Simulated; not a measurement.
# CH4AlClO: the cost of one run

The runs use an electronic-structure code, Gaussian basis; PBE0-D4/def2-TZVP structures, single points in def2-TZVPP, no counterpoise correction.

Levels: SPW92, PBE-D4, BLYP-D4, r2SCAN-D4, B97M-V, PBE0-D4, B3LYP-D4, r2SCAN0-D4, BHLYP-D4, CAM-B3LYP-D4, wB97X-V, wB97M-V, B2PLYP, PBE-QIDH, RPA on PBE, Hartree-Fock, MP2, CCSD, CCSD(T).

Correlated methods freeze the cores. B3LYP uses VWN-RPA correlation. B2PLYP carries no dispersion term here.

94 further runs of the same task are left out: 94 set aside as unsound or not needed.

### 1 Where the work starts

The complex: 10 atoms, charge 0, spin multiplicity 1.

Atoms are counted from 1 here; the program's logs count them from 0.

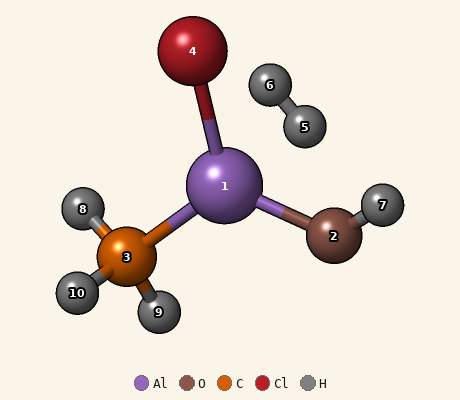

As it starts; aluminium purple, oxygen brown, carbon orange, chlorine red, hydrogen grey; atoms are numbered from 1 in the order of the file.

As a file:

```xyz
10
CH6AlClO
Al    0.5972   -0.2355    0.1807
O     1.7016    0.6697   -0.7275
C    -0.9912   -0.9572   -0.6447
Cl    1.1197   -0.7380    2.1627
H    -0.4137    1.9663    0.5966
H    -0.6144    1.6509    1.2489
H     2.5340    0.9820   -0.3766
H    -1.8357   -0.9591    0.0488
H    -1.2706   -0.3860   -1.5332
H    -0.8271   -1.9934   -0.9555
```

Its parts: CH4AlClO holds atoms 1, 2, 3, 4, 7, 8, 9, 10; H2 holds atoms 5, 6. Each part counts its atoms afresh in its own runs.

### 2 Relaxing CH4AlClO alone

relax-a/in.yaml

```yaml
crystal:
  periodic: [false, false, false]
  atoms:
    - {symbol: Al, position_ang: [0.597166, -0.235498, 0.180689]}
    - {symbol: O, position_ang: [1.701626, 0.669714, -0.727533]}
    - {symbol: C, position_ang: [-0.991157, -0.957209, -0.644742]}
    - {symbol: Cl, position_ang: [1.119680, -0.737967, 2.162687]}
    - {symbol: H, position_ang: [2.534048, 0.981998, -0.376628]}
    - {symbol: H, position_ang: [-1.835734, -0.959087, 0.048760]}
    - {symbol: H, position_ang: [-1.270631, -0.385963, -1.533223]}
    - {symbol: H, position_ang: [-0.827057, -1.993446, -0.955522]}
basis:
  gaussian: {orbitals: def2-TZVP}
hamiltonian: {xc: pbe0, dispersion: d4}
relax: {f_tol: 0.005, max_steps: 200}
```

The run is started by

```console
$ dft run in.yaml --threads 4 --pin off --events-out ev --progress --plain --max-ram 9574MiB
```

**Question.** How long does this run take on 4 threads of Arm Neoverse V1, shared host?

About 34 s.
